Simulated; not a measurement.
Input file:

```
crystal:
  periodic: [false, false, false]
  atoms:
    - { symbol: C, position_ang: [1.9519, 0.2821, -0.6283] }
    - { symbol: C, position_ang: [0.7351, -0.111, -0.1725] }
    - { symbol: Al, position_ang: [-0.4458, -1.7075, 0.3315] }
    - { symbol: Al, position_ang: [-1.0429, 0.3793, 0.5176] }
    - { symbol: O, position_ang: [-2.3955, 1.6008, 0.9387] }
    - { symbol: H, position_ang: [2.0773, 1.4068, -0.7573] }
    - { symbol: H, position_ang: [2.7062, -0.3797, -0.9025] }
    - { symbol: H, position_ang: [-0.5879, -3.2671, 0.4928] }
    - { symbol: H, position_ang: [-2.9098, 1.75, 0.1629] }
basis:
  gaussian: { orbitals: def2-SVP }
hamiltonian:
  xc: b3lyp
relax:
  f_tol: 0.015
  max_steps: 40
output:
  orbitals: {}
```

Run with:

```sh
dft run input.yaml --threads 2 --pin off --max-ram 3072MiB --backend cpu --events-out ev --progress --plain --runs-dir out
```

The fields are those of the run's last geometry, not of the input's.

All numbers below come from an electronic-structure code, RKS B3LYP/def2-SVP.

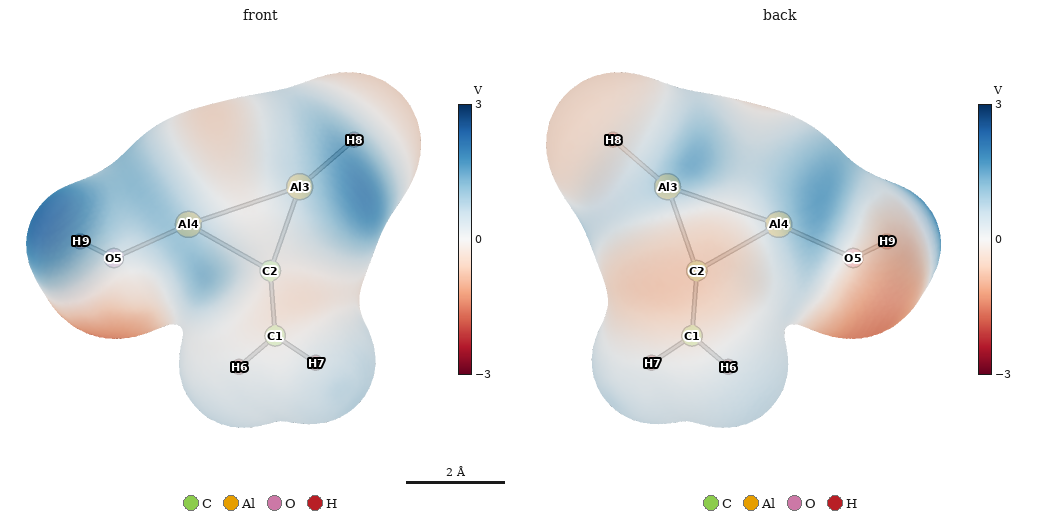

C2H4Al2O (SMILES C=[C]1[AlH][Al]1[OH]). The molecular electrostatic potential painted on the density surface at 0.002 e/bohr³, seen from the front and from behind; the colour scale runs from red (negative) to blue (positive).

**Where is the surface potential most negative and most positive?**

The most negative region (about −1.5 V, or −35 kcal/mol for a unit charge) lies over O5, the most positive (about +2.3 V, or +53 kcal/mol for a unit charge) over H9. O5 is a likely acceptor of a hydrogen bond.

Run time: the B3LYP/def2-SVP relaxation behind this (9 atoms in its input) took 42 s on 2 threads of Intel Xeon Platinum 8488C (Sapphire Rapids), with a peak memory of 0.22 GiB. The host was shared with other jobs. The program was a development build.
